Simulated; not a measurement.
**Hf2P2: density, localisation and related maps**

```xyz
4

Hf    0.8498    0.2294    1.1307
Hf   -0.2637   -0.9224   -1.0644
P     0.8567    1.2193   -1.0743
P    -1.4428   -0.5263    1.0080
```

Geometry: PBE-D4/def2-SVP; core potentials replace the inner electrons of Hf.

All numbers below come from an electronic-structure code, RKS PBE0-D4/def2-TZVP.

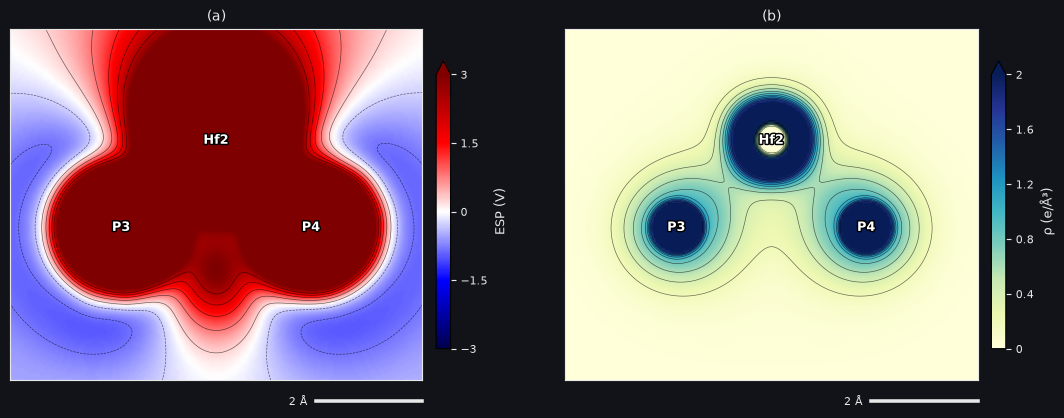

Figure 1. (a) electrostatic potential; (b) electron density on the plane of atoms P3, Hf2 and P4.

Read the bonding off the picture.

Answer. Atoms in the plane: Hf and P. Hf–P (2.42 Å): ρ at the midpoint is about 0.6 e/Å³. In this plane, outside the dense part of the molecule, the potential is most negative (−1.0 V) near P3 and P4.

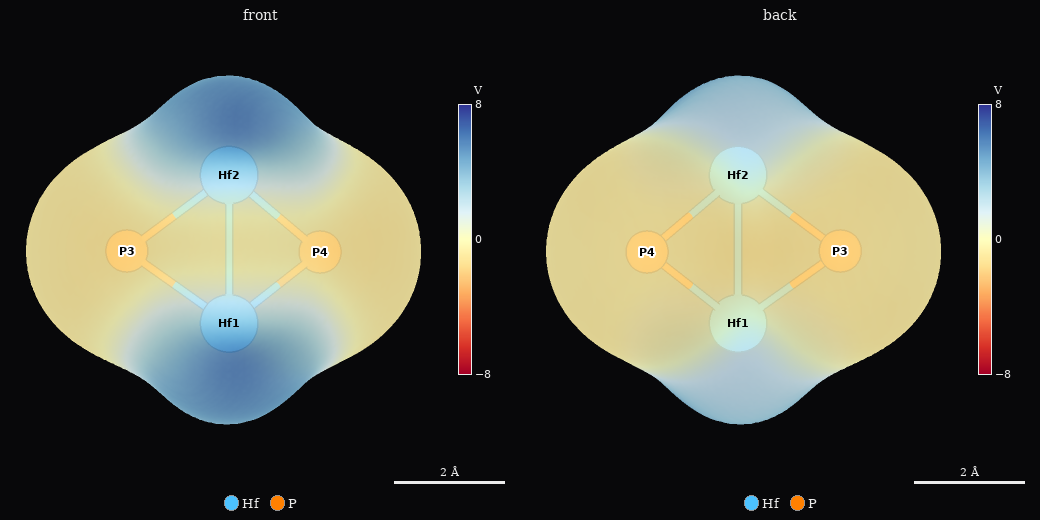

Figure 2. The electrostatic potential painted on the density surface at 0.004 e/bohr³, seen from the front and from behind; the colour scale runs from red (negative) to blue (positive).

Which sites attract a positive test charge, and which a negative one?

Answer. A positive charge is drawn to the negative regions and a negative charge to the positive ones. The most negative region (about −1.4 V) lies over P3 and P4, the most positive (about +6.3 V) over Hf1 and Hf2.

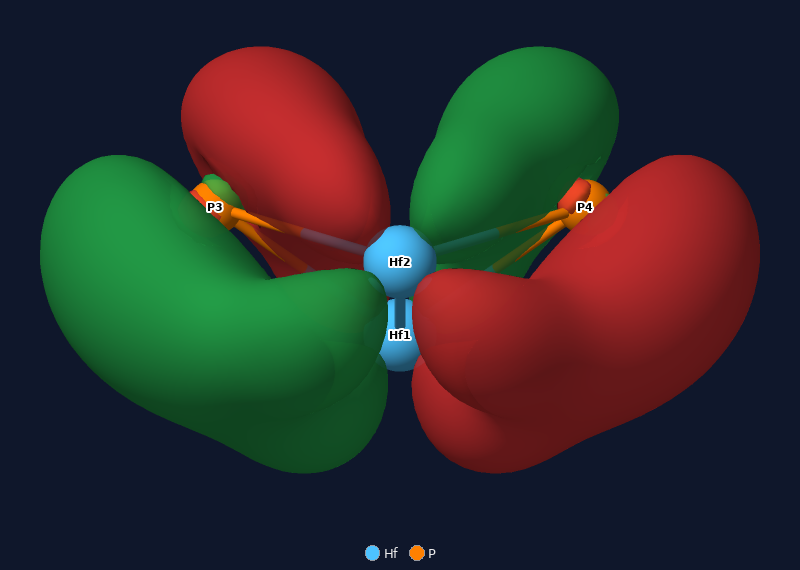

Figure 3. The HOMO−1 at ±0.08 Å⁻³ᐟ² (green and red are the two phases), seen from one side.

Where does this orbital lie, and at what energy?

Answer. By Hirshfeld shares it lies mainly on P3 (about 30 %), P4 (about 30 %), Hf1 (about 20 %) and Hf2 (about 20 %). Its energy is −5.44 eV.

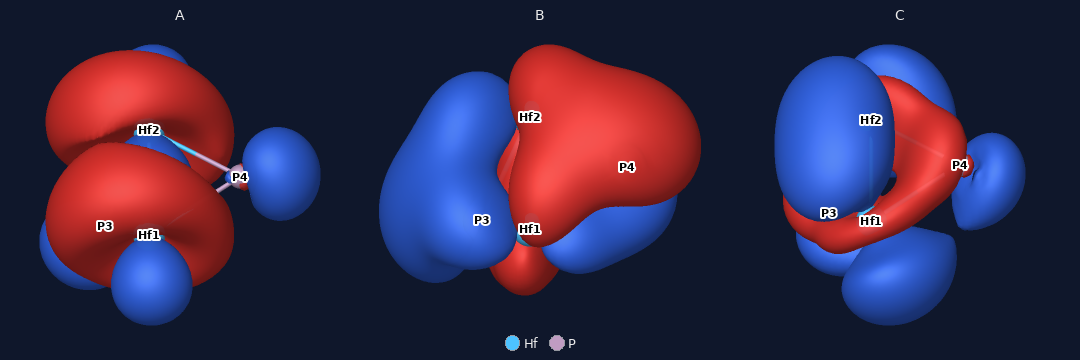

Figure 4. Three frontier orbitals at ±0.06 Å⁻³ᐟ² (blue and red are the two phases), in no order.

Which picture is the HOMO−1, the HOMO and the LUMO?

Answer. B is the HOMO−1 (−5.44 eV). It lies mainly on P3 (about 30 %), P4 (about 30 %), Hf1 (about 20 %) and Hf2 (about 20 %). C is the HOMO (−4.79 eV). Its weight (Hirshfeld) is mainly on Hf1 (about 40 %), Hf2 (about 40 %), P3 (about 10 %) and P4 (about 10 %). A is the LUMO (−2.67 eV). Its weight (Hirshfeld) is mainly on Hf1 (about 40 %), Hf2 (about 40 %), P3 (about 10 %) and P4 (about 10 %).

What is the HOMO–LUMO gap?

Answer. 2.12 eV between the orbital energies.

Timing: the PBE0-D4/def2-TZVP single point behind this (4 atoms in its input) took 4.3 s on 4 threads of Arm Neoverse N1. The command was `dft run in.yaml --threads 4 --pin off --events-out ev --progress --plain --max-ram 3916MiB`. The host was shared, so the time is rough. The program was a development build.
